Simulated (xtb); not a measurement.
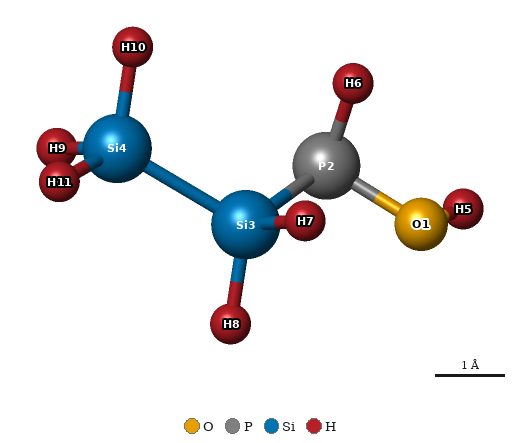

*The structure as given in the input (ball-and-stick view, seen at a tilt; atoms are numbered from 1 in the order of the input).*

Si$_{2}$PH$_{7}$O: geometry relaxation (part 1 of 4)

Si$_{2}$PH$_{7}$O, SMILES OP[SiH2][SiH3], computed with GFN2-xTB (xtb 6.7.1).

The geometry: force field.

Input file (mol.coord)
```
$coord
      2.720071783786      3.802506907972     -2.770149526089  o
     -0.086549456508      2.750307401780     -1.915237427308  p
      1.083946905085     -0.912926690807     -0.196720489574  si
     -2.088903258161     -2.775062814013      1.831144614762  si
      2.432077522393      5.438442814061     -3.808743004183  h
     -0.382291595012      4.145492199592      0.369819402589  h
      3.256942975793     -0.372842964389      1.676565017768  h
      2.215703881124     -2.549051569508     -2.220995114273  h
     -4.297993097849     -3.311367088182      0.100722402443  h
     -3.249762016519     -1.105867728131      3.887733556193  h
     -1.479655555582     -5.217155884867      3.084410980614  h
$end
```

File .CHRG
```
0
```

File .UHF
```
0
```

Command:
```bash
xtb mol.coord --ohess --json --parallel 1 | tee out.txt
```

What the program printed
```
* xtb version 6.7.1
   ID    Z sym.   atoms
    1    8 o      1
    2   15 p      2
    3   14 si     3, 4
    4    1 h      5-11

           -------------------------------------------------
          |                Calculation Setup                |
           -------------------------------------------------

          program call               : xtb mol.coord --ohess --json --parallel 1
          coordinate file            : mol.coord
          omp threads                :                     1

           -------------------------------------------------
          |                 G F N 2 - x T B                 |
           -------------------------------------------------

      * Hamiltonian:
        H0-scaling (s, p, d)           1.850000    2.230000    2.230000
        zeta-weighting                 0.500000
      * Dispersion:
        s8                             2.700000
        a1                             0.520000
        a2                             5.000000
        s9                             5.000000
      * Repulsion:
        kExp                           1.500000    1.000000
        rExp                           1.000000
      * Coulomb:
        alpha                          2.000000
        third order                    shell-resolved
        anisotropic                    true
        a3                             3.000000
        a5                             4.000000
        cn-shift                       1.200000
        cn-exp                         4.000000
        max-rad                        5.000000

          ...................................................
          :                      SETUP                      :
          :.................................................:
          :  # basis functions                  41          :
          :  # atomic orbitals                  38          :
          :  # shells                           18          :
          :  # electrons                        26          :
          :  max. iterations                   250          :
          :  Hamiltonian                  GFN2-xTB          :
          :  restarted?                      false          :
          :  GBSA solvation                  false          :
          :  PC potential                    false          :
          :  electronic temp.          300.0000000     K    :
          :  accuracy                    1.0000000          :
          :  -> integral cutoff          0.2500000E+02      :
          :  -> integral neglect         0.1000000E-07      :
          :  -> SCF convergence          0.1000000E-05 Eh   :
          :  -> wf. convergence          0.1000000E-03 e    :
          :  Broyden damping             0.4000000          :
          :  net charge                          0          :
          :  unpaired electrons                  0          :
          ...................................................

 iter      E             dE          RMSdq      gap      omega  full diag
   1    -13.5706483 -0.135706E+02  0.703E+00    4.21       0.0  T
   2    -13.6789765 -0.108328E+00  0.325E+00    3.51       1.0  T
   3    -13.6820757 -0.309914E-02  0.225E+00    3.88       1.0  T
   4    -13.6836698 -0.159417E-02  0.116E+00    3.96       1.0  T
   5    -13.6835923  0.774942E-04  0.848E-01    3.94       1.0  T
   6    -13.6840264 -0.434064E-03  0.383E-01    3.87       1.0  T
   7    -13.6840620 -0.355942E-04  0.132E-01    3.84       1.0  T
   8    -13.6840797 -0.177441E-04  0.634E-02    3.84       1.0  T
   9    -13.6840818 -0.204750E-05  0.317E-02    3.84       1.0  T
  10    -13.6840822 -0.429860E-06  0.141E-02    3.84       2.1  T
  11    -13.6840823 -0.763671E-07  0.494E-03    3.84       6.1  T
  12    -13.6840823 -0.265467E-07  0.177E-03    3.84      17.1  T
  13    -13.6840823 -0.108493E-08  0.431E-04    3.84      70.0  T
  14    -13.6840823 -0.594724E-10  0.142E-04    3.84     212.3  T

   *** convergence criteria satisfied after 14 iterations ***

         #    Occupation            Energy/Eh            Energy/eV
      -------------------------------------------------------------
         1        2.0000           -0.7766567             -21.1339
       ...           ...                  ...                  ...
         7        2.0000           -0.4975866             -13.5400
         8        2.0000           -0.4401898             -11.9782
         9        2.0000           -0.4341992             -11.8152
        10        2.0000           -0.4278018             -11.6411
        11        2.0000           -0.4231568             -11.5147
        12        2.0000           -0.3889765             -10.5846
        13        2.0000           -0.3674995             -10.0002 (HOMO)
        14                         -0.2264167              -6.1611 (LUMO)
        15                         -0.2211836              -6.0187
        16                         -0.2044406              -5.5631
        17                         -0.1884601              -5.1283
        18                         -0.1802598              -4.9051
       ...                                ...                  ...
        38                          1.1685246              31.7972
      -------------------------------------------------------------
                  HL-Gap            0.1410828 Eh            3.8391 eV
             Fermi-level           -0.2969581 Eh           -8.0806 eV

 SCC (total)                   0 d,  0 h,  0 min,  0.006 sec
 SCC setup                      ...        0 min,  0.000 sec (  1.075%)
 Dispersion                     ...        0 min,  0.000 sec (  0.514%)
 classical contributions        ...        0 min,  0.000 sec (  0.202%)
 integral evaluation            ...        0 min,  0.001 sec ( 16.218%)
 iterations                     ...        0 min,  0.003 sec ( 52.935%)
 molecular gradient             ...        0 min,  0.002 sec ( 28.030%)
 printout                       ...        0 min,  0.000 sec (  0.913%)

         :::::::::::::::::::::::::::::::::::::::::::::::::::::
         ::                     SUMMARY                     ::
         :::::::::::::::::::::::::::::::::::::::::::::::::::::
         :: total energy             -13.610444474492 Eh    ::
         :: gradient norm              0.098009584864 Eh/a0 ::
         :: HOMO-LUMO gap              3.839058145428 eV    ::
         ::.................................................::
         :: SCC energy               -13.684077492421 Eh    ::
         :: -> isotropic ES            0.045915147544 Eh    ::
         :: -> anisotropic ES         -0.005995536470 Eh    ::
         :: -> anisotropic XC          0.005863991942 Eh    ::
         :: -> dispersion             -0.007666790455 Eh    ::
         :: repulsion energy           0.073633017929 Eh    ::
         :: add. restraining           0.000000000000 Eh    ::
         :: total charge               0.000000000000 e     ::
         :::::::::::::::::::::::::::::::::::::::::::::::::::::

      -----------------------------------------------------------
     |                   =====================                   |
     |                        A N C O P T                        |
     |                   =====================                   |
     |               Approximate Normal Coordinate               |
     |                Rational Function Optimizer                |
      -----------------------------------------------------------
      -----------------------------------------------------------
     |                   =====================                   |
     |                        A N C O P T                        |
     |                   =====================                   |
     |               Approximate Normal Coordinate               |
     |                Rational Function Optimizer                |
      -----------------------------------------------------------

          ...................................................
          :                      SETUP                      :
          :.................................................:
          :   optimization level            normal          :
          :   max. optcycles                   200          :
          :   ANC micro-cycles                  20          :
          :   degrees of freedom                27          :
          :.................................................:
          :   RF solver                   davidson          :
          :   write xtbopt.log                true          :
          :   linear?                        false          :
          :   energy convergence         0.5000000E-05 Eh   :
          :   grad. convergence          0.1000000E-02 Eh/α :
          :   maxmium RF displ.          1.0000000          :
          :   Hlow (freq-cutoff)         0.1000000E-01      :
          :   Hmax (freq-cutoff)         5.0000000          :
          :   S6 in model hess.         20.0000000          :
          ...................................................

generating ANC from exact Hessian ...
Using Lindh-Hessian (1995)
 Shifting diagonal of input Hessian by    1.0215484393593236E-002
 Lowest  eigenvalues of input Hessian
    0.000000    0.010000    0.010030    0.000000    0.000000    0.000000
    0.000000    0.000000    0.010498    0.011646    0.012341    0.012569
    0.013484    0.013781    0.014997    0.016099    0.019270    0.023091
 Highest eigenvalues
    0.446030    0.461328    0.505142    0.589226    0.993164    1.458513

........................................................................
.............................. CYCLE    1 ..............................
........................................................................

 iter      E             dE          RMSdq      gap      omega  full diag
   1    -13.6840823 -0.136841E+02  0.455E-05    3.84       0.0  T
   2    -13.6840823 -0.566658E-12  0.316E-05    3.84     953.2  T
   3    -13.6840823 -0.532907E-14  0.177E-05    3.84    1699.3  T
     SCC iter.                  ...        0 min,  0.001 sec
     gradient                   ...        0 min,  0.002 sec
 * total energy  :   -13.6104445 Eh     change       -0.2210143E-10 Eh
   gradient norm :     0.0980091 Eh/α   predicted     0.0000000E+00 (-100.00%)
   displ. norm   :     0.3615900 α      lambda       -0.2209905E-01
   maximum displ.:     0.1681763 α      in ANC's #17, #21, #9, ...

........................................................................
.............................. CYCLE    2 ..............................
........................................................................

 iter      E             dE          RMSdq      gap      omega  full diag
   1    -13.6954886 -0.136955E+02  0.116E+00    3.90       0.0  T
   2    -13.6957084 -0.219805E-03  0.765E-01    3.91       1.0  T
   3    -13.6956663  0.420493E-04  0.204E-01    3.89       1.0  T
   4    -13.6957168 -0.504455E-04  0.139E-01    3.90       1.0  T
   5    -13.6957468 -0.299766E-04  0.564E-02    3.90       1.0  T
   6    -13.6957473 -0.538495E-06  0.264E-02    3.90       1.1  T
   7    -13.6957476 -0.288509E-06  0.855E-03    3.90       3.5  T
   8    -13.6957476 -0.231278E-07  0.281E-03    3.90      10.7  T
   9    -13.6957476 -0.146821E-08  0.939E-04    3.90      32.1  T
  10    -13.6957476 -0.204318E-09  0.638E-04    3.90      47.3  T
     SCC iter.                  ...        0 min,  0.002 sec
     gradient                   ...        0 min,  0.002 sec
 * total energy  :   -13.6196347 Eh     change       -0.9190243E-02 Eh
   gradient norm :     0.0415871 Eh/α   predicted    -0.1249421E-01 (  35.95%)
   displ. norm   :     0.2963660 α      lambda       -0.5816697E-02
   maximum displ.:     0.1580140 α      in ANC's #9, #10, #17, ...

........................................................................
.............................. CYCLE    3 ..............................
........................................................................

 iter      E             dE          RMSdq      gap      omega  full diag
   1    -13.7123101 -0.137123E+02  0.820E-01    3.96       0.0  T
   2    -13.7123867 -0.765521E-04  0.524E-01    3.92       1.0  T
   3    -13.7123694  0.173200E-04  0.168E-01    3.89       1.0  T
   4    -13.7123983 -0.288891E-04  0.979E-02    3.89       1.0  T
   5    -13.7124109 -0.126782E-04  0.419E-02    3.89       1.0  T
   6    -13.7124110 -0.502380E-07  0.183E-02    3.89       1.6  T
   7    -13.7124112 -0.228270E-06  0.597E-03    3.89       5.0  T
   8    -13.7124112 -0.208215E-07  0.256E-03    3.89      11.8  T
   9    -13.7124112 -0.531693E-08  0.856E-04    3.89      35.2  T
  10    -13.7124112 -0.529436E-09  0.274E-04    3.89     110.0  T
     SCC iter.                  ...        0 min,  0.002 sec
     gradient                   ...        0 min,  0.002 sec
 * total energy  :   -13.6218555 Eh     change       -0.2220778E-02 Eh
   gradient norm :     0.0148355 Eh/α   predicted    -0.3163796E-02 (  42.46%)
   displ. norm   :     0.2279034 α      lambda       -0.1690637E-02
   maximum displ.:     0.0946221 α      in ANC's #9, #6, #13, ...

........................................................................
.............................. CYCLE    4 ..............................
........................................................................

 iter      E             dE          RMSdq      gap      omega  full diag
   1    -13.7129947 -0.137130E+02  0.511E-01    3.88       0.0  T
   2    -13.7130515 -0.568034E-04  0.313E-01    3.90       1.0  T
   3    -13.7130369  0.145845E-04  0.150E-01    3.91       1.0  T
   4    -13.7130675 -0.306014E-04  0.681E-02    3.91       1.0  T
   5    -13.7130707 -0.319590E-05  0.278E-02    3.91       1.1  T
   6    -13.7130708 -0.125085E-06  0.803E-03    3.90       3.8  T
   7    -13.7130708 -0.312568E-07  0.600E-03    3.90       5.0  T
   8    -13.7130708 -0.136196E-07  0.272E-03    3.90      11.1  T
   9    -13.7130709 -0.269890E-08  0.892E-04    3.90      33.8  T
  10    -13.7130709 -0.238920E-09  0.335E-04    3.90      90.0  T
     SCC iter.                  ...        0 min,  0.002 sec
     gradient                   ...        0 min,  0.002 sec
 * total energy  :   -13.6225726 Eh     change       -0.7171119E-03 Eh
   gradient norm :     0.0073197 Eh/α   predicted    -0.8892260E-03 (  24.00%)
   displ. norm   :     0.1462292 α      lambda       -0.5113820E-03
   maximum displ.:     0.0707971 α      in ANC's #9, #11, #6, ...

........................................................................
.............................. CYCLE    5 ..............................
........................................................................

 iter      E             dE          RMSdq      gap      omega  full diag
   1    -13.7109480 -0.137109E+02  0.313E-01    3.92       0.0  T
   2    -13.7109599 -0.118251E-04  0.193E-01    3.91       1.0  T
   3    -13.7109618 -0.196253E-05  0.512E-02    3.90       1.0  T
   4    -13.7109623 -0.456024E-06  0.192E-02    3.90       1.6  T
   5    -13.7109624 -0.882694E-07  0.975E-03    3.90       3.1  T
   6    -13.7109624 -0.578335E-08  0.393E-03    3.90       7.7  T
   7    -13.7109624 -0.487061E-08  0.299E-03    3.90      10.1  T
   8    -13.7109624 -0.682448E-08  0.981E-04    3.90      30.7  T
   9    -13.7109624 -0.342530E-09  0.285E-04    3.90     105.8  T
     SCC iter.                  ...        0 min,  0.002 sec
     gradient                   ...        0 min,  0.002 sec
 * total energy  :   -13.6227582 Eh     change       -0.1855958E-03 Eh
   gradient norm :     0.0099534 Eh/α   predicted    -0.2611584E-03 (  40.71%)
   displ. norm   :     0.0587888 α      lambda       -0.1747654E-03
   maximum displ.:     0.0313435 α      in ANC's #3, #8, #10, ...

........................................................................
.............................. CYCLE    6 ..............................
........................................................................
```

Timing: the xtb run behind this (11 atoms in its input) needed 0.36 s on one thread of Intel Xeon 6975P-C (Granite Rapids). The host was shared with other jobs, which can slow a run.
